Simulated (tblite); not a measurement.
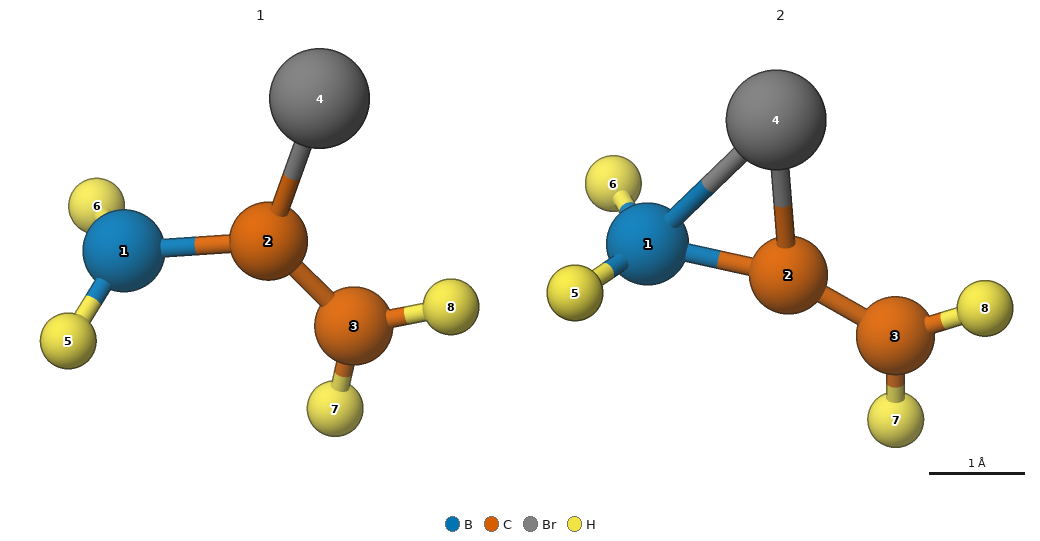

Two geometries of C$_{2}$H$_{4}$BBr, drawn at one scale. One is the start of a relaxation, the other its converged end. A ball-and-stick model, seen at a tilt.

The calculation used GFN2-xTB geometry optimisation, gas phase in tblite. 

Q: Which of the two is the end point?

A: Structure 2 is the relaxed one. After 56 geometry steps the energy has fallen by 0.412 eV. The largest move after the best rigid fit is that of Br4, 0.73 Å. Largest moves by element: Br 0.73 Å, H 0.64 Å, C 0.43 Å, B 0.08 Å. Among the contacts that change: B1–Br4 2.993 → 2.258 Å, C2–Br4 1.915 → 1.979 Å, B1–C2 1.577 → 1.525 Å, C3–H8 1.100 → 1.078 Å. Among the angles between lasting bonds that change: B1–C2–Br4 117.7° → 79.1°, B1–C2–C3 122.5° → 158.7°, C2–C3–H8 114.6° → 124.7°. The run took 0.32 s on 1 thread of Arm Neoverse N1, on a shared host.
